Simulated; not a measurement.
# Neighbours in HfC, shell by shell

HfC in the hexagonal space group P6₃/mmc, with a = 3.818 Å and c = 4.597 Å. Cell and atoms were relaxed with PBEsol.

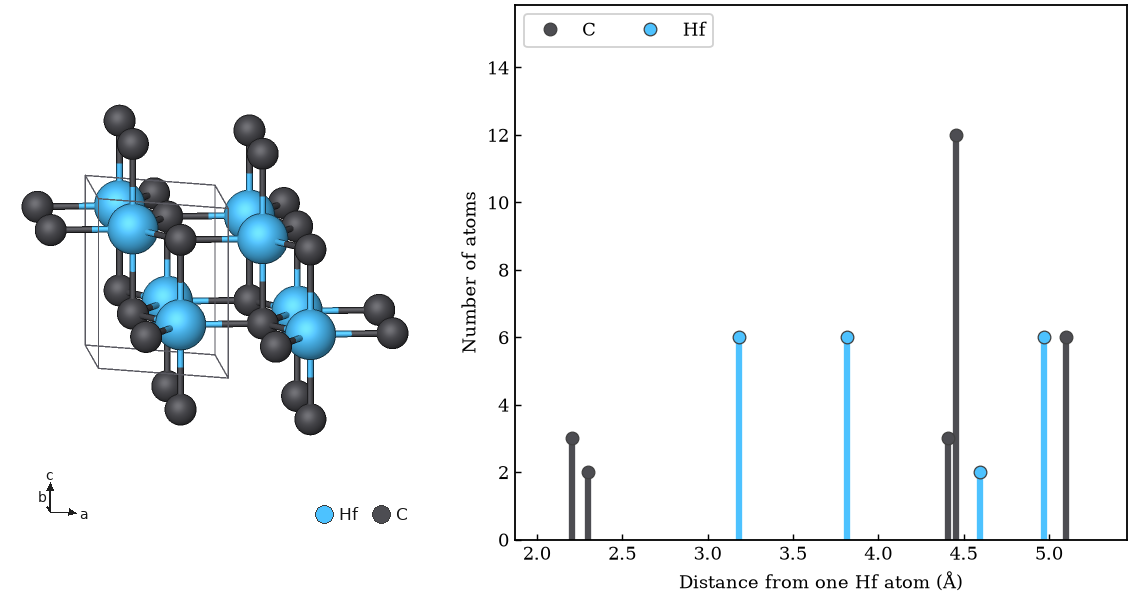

Counting outward from one Hf, the atoms come in shells: 3 C at 2.20 Å, 2 C at 2.30 Å, 6 Hf at 3.18 Å and 6 Hf at 3.82 Å. A pair distribution function has its peaks at these distances, each broadened by the atoms' motion. The nearest other Hf atoms lie 3.18 Å away, 1.44 times as far as the first shell.

```
distance (Å)  element  atoms
       2.205        C      3
       2.299        C      2
       3.185       Hf      6
       3.818       Hf      6
       4.409        C      3
       4.457        C     12
       4.597       Hf      2
       4.972       Hf      6
       5.098        C      6
```

This arrangement was built for the calculation; it isn't taken from a measured crystal.

The run (cell relaxation, PBEsol, HfC, 4 atoms, k-mesh 12×12×10, cutoff 1115.7 eV) took 93 s on 4 threads of Arm Neoverse V1, shared host.
